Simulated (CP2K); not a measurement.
**CH7BSi (SMILES CB[SiH3]): BLYP-D3(BJ)/DZVP-MOLOPT-SR-GTH (core potential)**

What is the energy change on altering one bond length of CH7BSi at BLYP-D3(BJ)/DZVP-MOLOPT-SR-GTH (core potential)? 

The results are computed with CP2K 2026.2.

1 further run of the same task is left out (set aside as unsound or not needed).

## (1) The molecule

The species is CH7BSi (10 atoms), meant as a singlet with charge 0. As SMILES, `CB[SiH3]`. The coordinates come from a PBE0-D4/def2-TZVP relaxation.

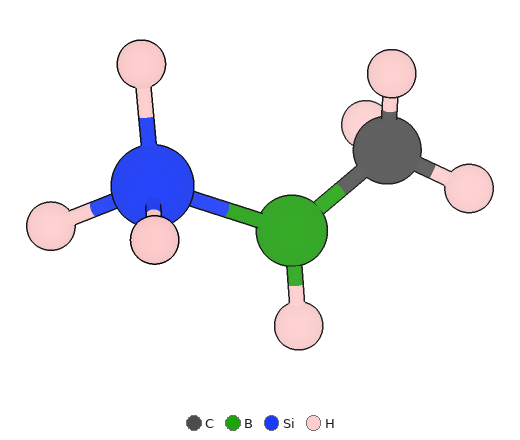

Viewed from a chosen angle; carbon dark grey, boron green, silicon blue, hydrogen pink.

## (2) A single-point energy at BLYP-D3(BJ)/DZVP-MOLOPT-SR-GTH (core potential)

File mol.inp:

```
&GLOBAL
 PROJECT_NAME mol
 RUN_TYPE ENERGY
 PRINT_LEVEL MEDIUM
&END GLOBAL
&FORCE_EVAL
 METHOD Quickstep
 &DFT
  BASIS_SET_FILE_NAME BASIS_MOLOPT
  POTENTIAL_FILE_NAME GTH_POTENTIALS
  CHARGE 0
  MULTIPLICITY 1
  &QS
   METHOD GPW
   EPS_DEFAULT 1.0E-10
  &END QS
  &MGRID
   CUTOFF 400
   REL_CUTOFF 50
   NGRIDS 4
  &END MGRID
  &POISSON
   PERIODIC NONE
   POISSON_SOLVER MULTIPOLE
  &END POISSON
  &SCF
   SCF_GUESS ATOMIC
   EPS_SCF 1.0E-06
   MAX_SCF 80
   ADDED_MOS 5
   &DIAGONALIZATION
    ALGORITHM STANDARD
   &END DIAGONALIZATION
   &MIXING
    METHOD PULAY_MIXING
    ALPHA 0.4
    NBUFFER 8
   &END MIXING
  &END SCF
  &XC
   &XC_FUNCTIONAL BLYP
   &END XC_FUNCTIONAL
   &VDW_POTENTIAL
    POTENTIAL_TYPE PAIR_POTENTIAL
    &PAIR_POTENTIAL
     TYPE DFTD3(BJ)
     PARAMETER_FILE_NAME dftd3.dat
     REFERENCE_FUNCTIONAL BLYP
     R_CUTOFF 15
    &END PAIR_POTENTIAL
   &END VDW_POTENTIAL
  &END XC
  &PRINT
   &MOMENTS
    PERIODIC F
    REFERENCE COM
    MAX_MOMENT 1
   &END MOMENTS
   &MO ON
    ENERGIES T
    OCCUPATION_NUMBERS T
    NDIGITS 6
    &EACH
     QS_SCF 0
    &END EACH
    ADD_LAST NUMERIC
   &END MO
   &HIRSHFELD OFF
   &END HIRSHFELD
  &END PRINT
 &END DFT
 &SUBSYS
  &CELL
   ABC [angstrom] 11.4 11.1 11
   PERIODIC NONE
  &END CELL
  &COORD
   C      4.394450     6.845950     4.721600
   B      5.594350     5.871250     4.608600
   Si     6.496450     4.987850     6.183300
   H      3.523950     6.178450     4.582300
   H      4.324450     7.583150     3.918500
   H      4.253750     7.325050     5.691900
   H      5.999150     5.582750     3.514800
   H      6.636550     3.516850     5.984000
   H      5.807250     5.216750     7.485200
   H      7.876050     5.550150     6.297800
  &END COORD
  &KIND C
   BASIS_SET DZVP-MOLOPT-SR-GTH-q4
   POTENTIAL GTH-BLYP-q4
  &END KIND
  &KIND B
   BASIS_SET DZVP-MOLOPT-SR-GTH-q3
   POTENTIAL GTH-BLYP-q3
  &END KIND
  &KIND Si
   BASIS_SET DZVP-MOLOPT-SR-GTH-q4
   POTENTIAL GTH-BLYP-q4
  &END KIND
  &KIND H
   BASIS_SET DZVP-MOLOPT-SR-GTH-q1
   POTENTIAL GTH-BLYP-q1
  &END KIND
 &END SUBSYS
&END FORCE_EVAL
```

Command:

```console
$ OMP_NUM_THREADS=1 cp2k.psmp -i mol.inp > mol.out 2>&1
```

Standard output, cut to the lines that bear on the results:

```text
CP2K| version string:                                       CP2K version 2026.2
[...]
 GLOBAL| Method name                                                        CP2K
[...]
 GLOBAL| Run type                                                         ENERGY
[...]
 DFT| Spin restricted Kohn-Sham (RKS) calculation                            RKS
 DFT| Multiplicity                                                             1
[...]
 DFT| Charge                                                                   0
[...]
 FUNCTIONAL| BECKE88:
 FUNCTIONAL| LYP:
[...]
 QS| Method:                                                                 GPW
[...]
 QS| Density cutoff [a.u.]:                                                200.0
[...]
 QS| Relative density cutoff [a.u.]:                                        25.0
[...]
                             - Atoms:                                         10
[...]
                             - Spherical basis functions:                     74
[...]
 Number of electrons:                                                         18
[...]
     1 NoMix/Diag. 0.40E+00    1.5     1.30472655       -15.4154198874 -1.54E+01
[...]
    14 Pulay/Diag. 0.40E+00    1.9     0.00000077       -16.4876674459 -4.56E-06
  *** SCF run converged in    14 steps ***
[...]
  Overlap energy of the core charge distribution:               0.00000277153591
  Self energy of the core charge distribution:                -39.46914639246380
  Core Hamiltonian energy:                                     11.89239187168716
  Hartree energy:                                              17.50752647198188
  Exchange-correlation energy:                                 -6.40557240018571
  Dispersion energy:                                           -0.01286976841771
  Total energy:                                               -16.48766744586228
[...]
                     Mulliken Population Analysis
 #  Atom  Element  Kind  Atomic population                           Net charge
       1     C        1          4.311364                             -0.311364
       2     B        2          2.860984                              0.139016
       3     Si       3          4.194392                             -0.194392
       4     H        4          0.926220                              0.073780
       5     H        4          0.936576                              0.063424
       6     H        4          0.936968                              0.063032
       7     H        4          0.945203                              0.054797
       8     H        4          0.962484                              0.037516
       9     H        4          0.965202                              0.034798
      10     H        4          0.960606                              0.039394
 # Total charge                             18.000000                 -0.000000
[...]
  Dipole moment [Debye]
    X= -0.8260560E+00 Y=  0.5376429E+00 Z= -0.4391814E+00  Total=      1.0790314
 ENERGY| Total FORCE_EVAL ( QS ) energy [hartree]            -16.487667445862279
[...]
```

It took 32 s on 1 thread of Intel Xeon 6975P-C (Granite Rapids), shared host; peak memory 1.8 GiB.

## (3) The distorted shape at the same level

File molecule.xyz:

```xyz
10

C     -1.411734     1.205796     0.298123
B     -0.211834     0.231096     0.185123
Si     0.690266    -0.652304     1.759823
H     -2.282234     0.538296     0.158823
H     -1.481734     1.942996    -0.504977
H     -1.552434     1.684896     1.268423
H      0.516800    -0.288200    -1.783700
H      0.830366    -2.123304     1.560523
H      0.001066    -0.423404     3.061723
H      2.069866    -0.090004     1.874323
```

File gas.inp:

```
&FORCE_EVAL
  METHOD Quickstep
  &DFT
    BASIS_SET_FILE_NAME BASIS_MOLOPT
    POTENTIAL_FILE_NAME GTH_POTENTIALS
    ! Quickstep
    &QS
      METHOD GPW
      EPS_DEFAULT 1.0E-10
    &END QS
    &MGRID
      CUTOFF 400
      REL_CUTOFF 50
      NGRIDS 4
    &END MGRID
    ! isolated system
    &POISSON
      PERIODIC NONE
      POISSON_SOLVER MULTIPOLE
    &END POISSON
    ! self-consistent field
    &SCF
      SCF_GUESS ATOMIC
      EPS_SCF 1.0E-06
      MAX_SCF 150
      ADDED_MOS 10
      &DIAGONALIZATION
        ALGORITHM STANDARD
      &END DIAGONALIZATION
      &MIXING
        METHOD BROYDEN_MIXING
        ALPHA 0.3
        NBUFFER 8
      &END MIXING
    &END SCF
    ! functional
    &XC
      &XC_FUNCTIONAL BLYP
      &END XC_FUNCTIONAL
      &VDW_POTENTIAL
        POTENTIAL_TYPE PAIR_POTENTIAL
        &PAIR_POTENTIAL
          TYPE DFTD3(BJ)
          PARAMETER_FILE_NAME dftd3.dat
          REFERENCE_FUNCTIONAL BLYP
          R_CUTOFF 15
        &END PAIR_POTENTIAL
      &END VDW_POTENTIAL
    &END XC
    &PRINT
      &MOMENTS
        PERIODIC F
        REFERENCE COM
        MAX_MOMENT 1
      &END MOMENTS
      &MO ON
        ENERGIES T
        OCCUPATION_NUMBERS T
        NDIGITS 6
        &EACH
          QS_SCF 0
        &END EACH
        ADD_LAST NUMERIC
      &END MO
      &HIRSHFELD OFF
      &END HIRSHFELD
    &END PRINT
  &END DFT
  ! atoms, cell and kinds
  &SUBSYS
    &CELL
      ABC 11.4 11.1 11.8
      PERIODIC NONE
    &END CELL
    &TOPOLOGY
      COORD_FILE_NAME molecule.xyz
      COORD_FILE_FORMAT XYZ
      &CENTER_COORDINATES
      &END CENTER_COORDINATES
    &END TOPOLOGY
    &KIND C
      BASIS_SET DZVP-MOLOPT-SR-GTH-q4
      POTENTIAL GTH-BLYP-q4
    &END KIND
    &KIND B
      BASIS_SET DZVP-MOLOPT-SR-GTH-q3
      POTENTIAL GTH-BLYP-q3
    &END KIND
    &KIND Si
      BASIS_SET DZVP-MOLOPT-SR-GTH-q4
      POTENTIAL GTH-BLYP-q4
    &END KIND
    &KIND H
      BASIS_SET DZVP-MOLOPT-SR-GTH-q1
      POTENTIAL GTH-BLYP-q1
    &END KIND
  &END SUBSYS
&END FORCE_EVAL

&GLOBAL
  PROJECT gas
  RUN_TYPE ENERGY
  PRINT_LEVEL MEDIUM
&END GLOBAL
```

Command:

```console
$ OMP_NUM_THREADS=1 cp2k.psmp -i gas.inp > gas.out 2>&1
```

Standard output, cut to the lines that bear on the results:

```text
CP2K| version string:                                       CP2K version 2026.2
[...]
 GLOBAL| Method name                                                        CP2K
[...]
 GLOBAL| Run type                                                         ENERGY
[...]
 DFT| Spin restricted Kohn-Sham (RKS) calculation                            RKS
 DFT| Multiplicity                                                             1
[...]
 DFT| Charge                                                                   0
[...]
 FUNCTIONAL| BECKE88:
 FUNCTIONAL| LYP:
[...]
 QS| Method:                                                                 GPW
[...]
 QS| Density cutoff [a.u.]:                                                200.0
[...]
 QS| Relative density cutoff [a.u.]:                                        25.0
[...]
                             - Atoms:                                         10
[...]
                             - Spherical basis functions:                     74
[...]
 Number of electrons:                                                         18
[...]
     1 NoMix/Diag. 0.30E+00    1.5     1.15835120       -15.3446933631 -1.53E+01
[...]
    19 Broy./Diag. 0.30E+00    1.9     0.00000058       -16.3708070585  5.74E-06
  *** SCF run converged in    19 steps ***
[...]
  Overlap energy of the core charge distribution:               0.00000107607574
  Self energy of the core charge distribution:                -39.46914639246380
  Core Hamiltonian energy:                                     11.65778170318737
  Hartree energy:                                              17.73362097809348
  Exchange-correlation energy:                                 -6.27889957484805
  Dispersion energy:                                           -0.01416484852957
  Total energy:                                               -16.37080705848483
[...]
  Dipole moment [Debye]
    X= -0.1096320E+01 Y=  0.7143983E+00 Z=  0.4053942E+00  Total=      1.3699003
 ENERGY| Total FORCE_EVAL ( QS ) energy [hartree]            -16.370807058484825
[...]
```

Wall time 40 s (1 thread of Intel Xeon 6975P-C (Granite Rapids), shared host); peak memory 2.1 GiB.

## (4) What came out

Level: BLYP-D3(BJ)/DZVP-MOLOPT-SR-GTH (core potential).

| quantity | value |
| --- | --- |
| first shape: total energy | -16.48767 Eh |
| first shape: dipole moment | 1.08 D |
| first shape: HOMO energy | -6.51 eV |
| first shape: LUMO energy | -2.35 eV |
| first shape: HOMO–LUMO gap | 4.17 eV |
| first shape: dispersion energy | -33.79 kJ/mol |
| distorted shape: total energy | -16.37081 Eh |
| distorted shape: dipole moment | 1.37 D |
| distorted shape: HOMO energy | -5.33 eV |
| distorted shape: LUMO energy | -2.51 eV |
| distorted shape: HOMO–LUMO gap | 2.83 eV |
| distorted shape: dispersion energy | -37.19 kJ/mol |
| energy change with the B2–H7 bond stretched from 1.201 to 2.163 Å | 3.180 eV |

One bond (distorted shape) is far stretched, which a spin-restricted single reference describes badly; a broken-symmetry solution may lie lower. With the B2–H7 bond stretched from 1.201 to 2.163 Å the energy rises by 3.18 eV (73 kcal/mol). The first shape isn't relaxed at this level, so the change isn't measured from a minimum. A restricted reference can't describe the breaking bond well at this length.
